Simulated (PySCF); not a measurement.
## Run report: PH$_{6}$F$_{3}$, geometry relaxation

PH$_{6}$F$_{3}$, SMILES P.F.F.F, computed with PBE0-D3(BJ)/def2-SVPD geometry optimisation, gas phase (PySCF 2.14.0).

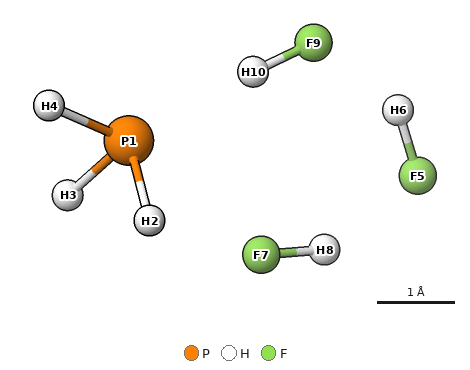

The structure as given in the input (ball-and-stick view, seen at a tilt; atoms are numbered from 1 in the order of the input).

**The input**
```
{"job": {"xc": "PBE0", "basis": "def2-SVPD", "d3": "d3bj", "grid": 2, "kind": "geom", "shake": 0.01}, "charge": 0, "multiplicity": 1, "parts": [{"atoms": "0-3", "charge": 0, "multiplicity": 1}, {"atoms": "4-5", "charge": 0, "multiplicity": 1}, {"atoms": "6-7", "charge": 0, "multiplicity": 1}, {"atoms": "8-9", "charge": 0, "multiplicity": 1}]}
P     -0.081148    -0.260858    -0.251108
H      0.346763     0.937404     0.305954
H      0.698591    -1.039943     0.505746
H     -1.147170    -0.342099     0.609307
F      2.625160    -0.095770    -3.833512
H      1.694928    -0.267066    -3.939187
F      2.296679     0.093512    -1.336328
H      2.737226     0.096419    -2.189462
F      0.232824    -0.466481    -3.211884
H      0.093561    -0.404171    -2.259088
```

The first line tells a small driver script what to run in PySCF; the rest is the geometry in Å.

Run on 1 CPU thread, shared host.

Launch command:
```bash
OMP_NUM_THREADS=1 python <driver script> task.json out
```

**What the program printed**
```
step   0  E = -643.76803546  max force = 0.028657
step   1  E = -643.77862152  max force = 0.004709
step   2  E = -643.77898057  max force = 0.005945
step   3  E = -643.77992418  max force = 0.002448
step   4  E = -643.78037798  max force = 0.002762
step   5  E = -643.78072641  max force = 0.003684
step   6  E = -643.78090534  max force = 0.000676
step   7  E = -643.78093853  max force = 0.000436
step   8  E = -643.78096753  max force = 0.000395
step   9  E = -643.78099538  max force = 0.000784
step  10  E = -643.78100762  max force = 0.000588
step  11  E = -643.78101147  max force = 0.000192
optimisation converged
```

**Trajectory as extended XYZ (Å, eV, eV/Å), 10 of the 12 frames kept, from step=0 to step=11**
```
10
Properties=species:S:1:pos:R:3:forces:R:3 step=0 energy=-17517.82052
P    -0.0811   -0.2609   -0.2511   -0.7759   0.8709  -1.4736
H     0.3468    0.9374    0.3059    0.3527   0.6752   0.0601
H     0.6986   -1.0399    0.5058    1.4039  -1.3510   1.0486
H    -1.1472   -0.3421    0.6093   -1.2345  -0.2050   0.5780
F     2.6252   -0.0958   -3.8335   -0.1098  -0.0387  -0.3487
H     1.6949   -0.2671   -3.9392    0.3217   0.0935   0.5143
F     2.2967    0.0935   -1.3363    1.0088   0.1269  -0.6926
H     2.7372    0.0964   -2.1895   -0.7598  -0.0906   0.7028
F     0.2328   -0.4665   -3.2119   -0.2150  -0.0688  -0.4394
H     0.0936   -0.4042   -2.2591    0.0078  -0.0124   0.0506
10
Properties=species:S:1:pos:R:3:forces:R:3 step=1 energy=-17518.10858
P    -0.0858   -0.2433   -0.2443   -0.1398   0.2063   0.0727
H     0.3691    0.9871    0.2982    0.0241  -0.0275  -0.0644
H     0.7472   -1.0858    0.5161    0.1637  -0.1422   0.0811
H    -1.2278   -0.3578    0.5965   -0.0798  -0.0398  -0.0835
F     2.6113   -0.1015   -3.8825   -0.1421  -0.0086   0.1639
H     1.6792   -0.2614   -3.8214   -0.0780  -0.0241  -0.0562
F     2.5157    0.1446   -1.3014    0.0474   0.0036   0.0083
H     2.6323    0.0667   -2.2300    0.2422   0.0472  -0.0281
F     0.1909   -0.4778   -3.2468   -0.0021  -0.0031   0.0267
H     0.0583   -0.4170   -2.2855   -0.0356  -0.0117  -0.1205
10
Properties=species:S:1:pos:R:3:forces:R:3 step=2 energy=-17518.11835
P    -0.0921   -0.2378   -0.2321   -0.0309   0.0077  -0.0977
H     0.3684    0.9923    0.3011   -0.0091  -0.0072   0.0026
H     0.7527   -1.0910    0.5196    0.0042  -0.0121   0.0127
H    -1.2523   -0.3660    0.5828    0.0095  -0.0016  -0.0134
F     2.5652   -0.1024   -3.8118    0.2335   0.0191  -0.2561
H     1.6346   -0.2739   -3.8477   -0.0619   0.0122   0.2743
F     2.5348    0.1445   -1.3113    0.1410   0.0494   0.2383
H     2.7323    0.0877   -2.2283   -0.0618  -0.0223  -0.1126
F     0.1951   -0.4809   -3.2637   -0.3057  -0.0553   0.0323
H     0.0385   -0.4200   -2.3073    0.0812   0.0099  -0.0805
10
Properties=species:S:1:pos:R:3:forces:R:3 step=4 energy=-17518.15638
P    -0.0860   -0.2365   -0.2695    0.0354  -0.0600   0.0439
H     0.3600    0.9891    0.2842   -0.0035   0.0171  -0.0055
H     0.7476   -1.0935    0.4984   -0.0439   0.0353  -0.0552
H    -1.2611   -0.3756    0.5218    0.0141   0.0048  -0.0267
F     2.5392   -0.1087   -3.8475    0.0108   0.0142   0.1420
H     1.6091   -0.2725   -3.7510   -0.0733  -0.0172  -0.0634
F     2.6618    0.1698   -1.2792    0.0403  -0.0009  -0.0979
H     2.7698    0.0973   -2.2119    0.0559   0.0162   0.0625
F     0.1316   -0.4973   -3.2838   -0.0359  -0.0162  -0.0896
H    -0.0029   -0.4267   -2.3286    0.0002   0.0067   0.0898
10
Properties=species:S:1:pos:R:3:forces:R:3 step=5 energy=-17518.16586
P    -0.0779   -0.2376   -0.2976    0.0214  -0.0050   0.1142
H     0.3558    0.9873    0.2691    0.0097   0.0082  -0.0281
H     0.7435   -1.0948    0.4792   -0.0009   0.0062  -0.0427
H    -1.2596   -0.3794    0.4820   -0.0115  -0.0040  -0.0327
F     2.5184   -0.1082   -3.8041   -0.0669  -0.0100   0.0409
H     1.5845   -0.2760   -3.7386   -0.0063  -0.0007  -0.0187
F     2.7320    0.1837   -1.2741    0.0071   0.0046   0.0256
H     2.8020    0.1035   -2.2089    0.0343   0.0069   0.0040
F     0.0929   -0.5064   -3.2912    0.0254  -0.0143  -0.1894
H    -0.0217   -0.4306   -2.3338   -0.0123   0.0083   0.1271
10
Properties=species:S:1:pos:R:3:forces:R:3 step=6 energy=-17518.17073
P    -0.0651   -0.2354   -0.3115    0.0014   0.0038  -0.0348
H     0.3590    0.9917    0.2573    0.0092  -0.0056  -0.0072
H     0.7488   -1.0986    0.4632    0.0116   0.0009  -0.0012
H    -1.2621   -0.3841    0.4417    0.0053   0.0008   0.0035
F     2.4785   -0.1125   -3.7683    0.0052   0.0017   0.0049
H     1.5432   -0.2809   -3.7147    0.0066  -0.0003  -0.0148
F     2.8106    0.2004   -1.2551    0.0039   0.0016   0.0000
H     2.8479    0.1140   -2.1917   -0.0228  -0.0017   0.0311
F     0.0588   -0.5169   -3.3210   -0.0148  -0.0037  -0.0118
H    -0.0404   -0.4372   -2.3589   -0.0057   0.0024   0.0301
10
Properties=species:S:1:pos:R:3:forces:R:3 step=7 energy=-17518.17163
P    -0.0584   -0.2354   -0.3224   -0.0035   0.0081  -0.0011
H     0.3662    0.9913    0.2464    0.0077  -0.0024  -0.0105
H     0.7557   -1.0980    0.4524    0.0124  -0.0043  -0.0029
H    -1.2555   -0.3840    0.4308    0.0080   0.0008   0.0003
F     2.4741   -0.1125   -3.7600   -0.0129  -0.0022   0.0012
H     1.5383   -0.2820   -3.7186    0.0143   0.0029   0.0045
F     2.8235    0.2041   -1.2457   -0.0080  -0.0012   0.0009
H     2.8450    0.1141   -2.1823   -0.0128  -0.0001   0.0202
F     0.0495   -0.5188   -3.3224   -0.0061  -0.0029  -0.0224
H    -0.0456   -0.4382   -2.3590    0.0008   0.0013   0.0099
10
Properties=species:S:1:pos:R:3:forces:R:3 step=9 energy=-17518.17318
P    -0.0317   -0.2343   -0.3465    0.0012  -0.0021   0.0148
H     0.4028    0.9939    0.2101    0.0019   0.0029  -0.0038
H     0.7916   -1.0963    0.4194    0.0005   0.0001  -0.0062
H    -1.2208   -0.3788    0.4196    0.0038   0.0014   0.0048
F     2.4644   -0.1119   -3.7349    0.0107   0.0024   0.0034
H     1.5289   -0.2835   -3.7178   -0.0182  -0.0020   0.0139
F     2.8201    0.2072   -1.2172   -0.0116  -0.0002   0.0221
H     2.8260    0.1139   -2.1529    0.0052  -0.0011  -0.0254
F     0.0318   -0.5229   -3.3398    0.0076   0.0033   0.0168
H    -0.0533   -0.4414   -2.3731   -0.0012  -0.0047  -0.0403
10
Properties=species:S:1:pos:R:3:forces:R:3 step=10 energy=-17518.17351
P    -0.0235   -0.2340   -0.3522    0.0007  -0.0031   0.0057
H     0.4168    0.9951    0.1976   -0.0004   0.0015  -0.0010
H     0.8053   -1.0956    0.4080   -0.0023   0.0012  -0.0042
H    -1.2067   -0.3759    0.4233    0.0004   0.0008   0.0060
F     2.4630   -0.1112   -3.7259    0.0125   0.0026   0.0029
H     1.5271   -0.2833   -3.7131   -0.0157  -0.0020   0.0064
F     2.8100    0.2063   -1.2092   -0.0034   0.0004   0.0128
H     2.8194    0.1137   -2.1453    0.0054  -0.0006  -0.0185
F     0.0298   -0.5236   -3.3479    0.0052   0.0027   0.0200
H    -0.0563   -0.4431   -2.3813   -0.0025  -0.0036  -0.0302
10
Properties=species:S:1:pos:R:3:forces:R:3 step=11 energy=-17518.17361
P    -0.0237   -0.2341   -0.3523   -0.0004  -0.0016  -0.0013
H     0.4194    0.9953    0.1945   -0.0006   0.0000  -0.0002
H     0.8080   -1.0956    0.4048   -0.0015   0.0009  -0.0020
H    -1.2034   -0.3748    0.4286   -0.0005   0.0004   0.0046
F     2.4635   -0.1108   -3.7235    0.0039   0.0013   0.0012
H     1.5273   -0.2827   -3.7094   -0.0025  -0.0005   0.0001
F     2.8060    0.2055   -1.2087    0.0011   0.0003   0.0013
H     2.8193    0.1139   -2.1452    0.0022  -0.0001  -0.0032
F     0.0313   -0.5237   -3.3505    0.0004   0.0009   0.0092
H    -0.0586   -0.4439   -2.3850   -0.0020  -0.0015  -0.0099
```

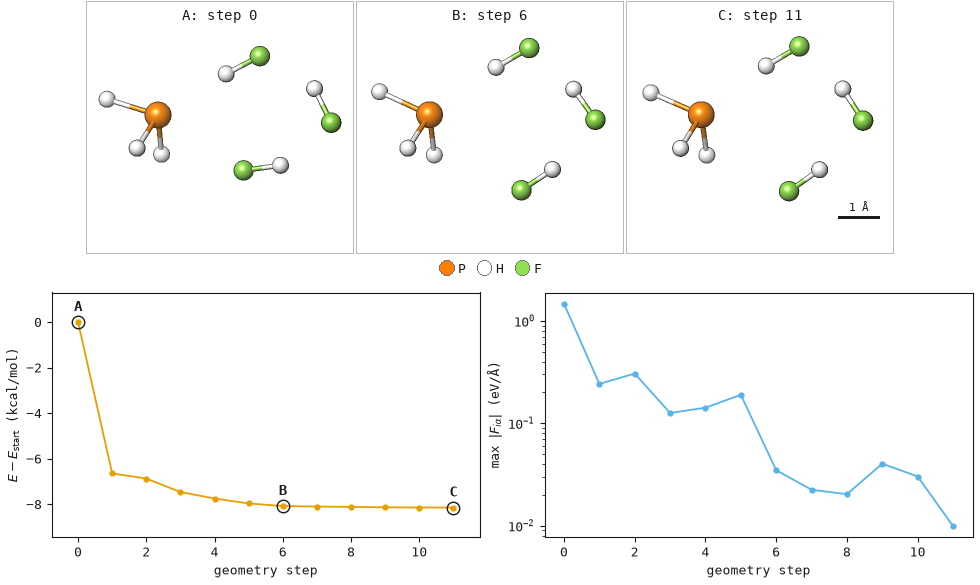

Frames of the relaxation (ball-and-stick view, seen at a tilt) above the curves, on which the letters mark them (steps are counted from 0).

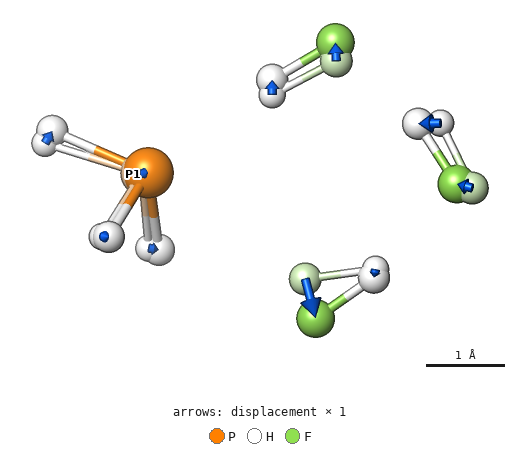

Start (faint) and end (solid) with the displacements as blue arrows, at true length (ball-and-stick view, seen at a tilt). The two geometries are laid on each other by the best rigid fit. The energy falls by 8.14 kcal/mol in 11 geometry steps. The largest force component goes from 1.5 to 0.0099 eV/Å. F7 moves most after the best rigid fit: 0.54 Å. Largest moves by element: F 0.54 Å, H 0.31 Å, P 0.10 Å. Among the contacts that change: P1–H3 1.337 → 1.417 Å, P1–H4 1.372 → 1.422 Å, P1–H2 1.389 → 1.417 Å, F7–H8 0.960 → 0.941 Å. Among the angles that change: H2–P1–H4 92.2° → 97.7°, H3–P1–H4 93.6° → 97.7°, H2–P1–H3 95.5° → 97.9°. (Atoms are counted from 1 in the order of the input.)

**Results in brief**

- outcome: converged
- total energy: −643.781011 hartree
- dipole moment: 3.36 D
- point group: Cs
- wall time: 2 min
- peak memory: 0.6 GiB

Hardware: one thread of Arm Neoverse N1. The machine was shared with other jobs.
